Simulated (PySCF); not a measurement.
## Hf²⁺: atomic calculation

- system: Hf²⁺, configuration 1s2 2s2 2p6 3s2 3p6 3d10 4s2 4p6 4d10 4f14 5s2 5p6 5d1 6s1, multiplicity 3.
- method: unrestricted LDA, aug-cc-pwCVDZ-PP with ECP60, scalar-relativistic core potential (PySCF)

**Input file**
```python
from pyscf import gto, scf, dft, mp, cc
mol = gto.M(atom="Hf 0 0 0", charge=2, spin=2, symmetry="D2h",
            basis="aug-cc-pwCVDZ-PP",
            ecp="aug-cc-pwCVDZ-PP")
mf = dft.UKS(mol, xc="LDA,VWN")
mf.irrep_nelec = {'Ag': (2, 1), 'B1g': (1, 0), 'B1u': (1, 1), 'B2u': (1, 1), 'B3u': (1, 1)}
mf.kernel()
```

The script is an equivalent of what the driver set up; the driver started from orbitals of its own, so the log can be shorter than this script's would be, and it computed the properties (radii, ⟨L²⟩, response) afterwards. It held the occupations shell by shell, which the script's counts by irreducible representation don't always enforce.

Hardware: 1 CPU thread, shared host.

**Log (extracts)**
```
damping factor = 0
level_shift factor = 0
DIIS = <class 'pyscf.scf.diis.CDIIS'>
diis_start_cycle = 1
diis_space = 10
diis_damp = 0
SCF conv_tol = 1e-09
SCF conv_tol_grad = None
number electrons alpha = 6  beta = 4
XC functionals = LDA,VWN
    P. A. M. Dirac.,  Math. Proc. Cambridge Philos. Soc. 26, 376 (1930)
    F. Bloch.,  Z. Phys. 57, 545 (1929)
    S. H. Vosko, L. Wilk, and M. Nusair.,  Can. J. Phys. 58, 1200 (1980)
cycle= 1 E= -47.493038287727  delta_E= -0.00326  |g|= 0.0203  |ddm|= 0.787
cycle= 2 E= -47.4962661144753  delta_E= -0.00323  |g|= 0.0497  |ddm|= 0.921
cycle= 3 E= -47.4944294301097  delta_E= 0.00184  |g|= 0.023  |ddm|= 0.348
cycle= 4 E= -47.492809454139  delta_E= 0.00162  |g|= 0.00797  |ddm|= 0.457
cycle= 5 E= -47.492813561326  delta_E= -4.11e-06  |g|= 0.00612  |ddm|= 0.0238
cycle= 6 E= -47.4928327323457  delta_E= -1.92e-05  |g|= 0.00402  |ddm|= 0.0697
cycle= 7 E= -47.4928221526243  delta_E= 1.06e-05  |g|= 0.000639  |ddm|= 0.058
cycle= 8 E= -47.4928222899674  delta_E= -1.37e-07  |g|= 0.00012  |ddm|= 0.00858
cycle= 9 E= -47.4928222765739  delta_E= 1.34e-08  |g|= 1.34e-05  |ddm|= 0.00147
cycle= 10 E= -47.4928222763562  delta_E= 2.18e-10  |g|= 6.45e-07  |ddm|= 0.000169
converged SCF energy = -47.4928222763562  <S^2> = 2.0003052  2S+1 = 3.0002035
```

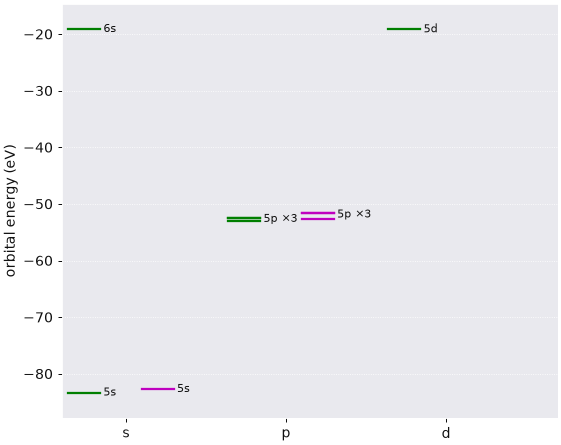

Orbital energies of the mean field, from the top down to −83.4 eV, by angular momentum, α spin at the left of each column and β at the right; ×n counts the orbitals under one label. Empty levels that the record names by l alone aren't drawn. The highest filled orbital is 5d α at −19.1 eV, the lowest empty one d α at −19.3 eV.

**Results in brief**

```
                                                quantity                    value
                                                 outcome                converged
total energy (valence electrons, under a core potential)       −47.492822 hartree
                                                    ⟨S²⟩                    2.000
                                                    ⟨L²⟩                     6.35
                                          SCF iterations                       10
                                                CPU time  1.2 s (integrals apart)
```

**Notes**

The driver held the occupations shell by shell, and empty d levels lie below the filled 5d. The script shown fixes the counts by irreducible representation only, so by itself it can fall to another configuration. This is not the ground configuration of the species.
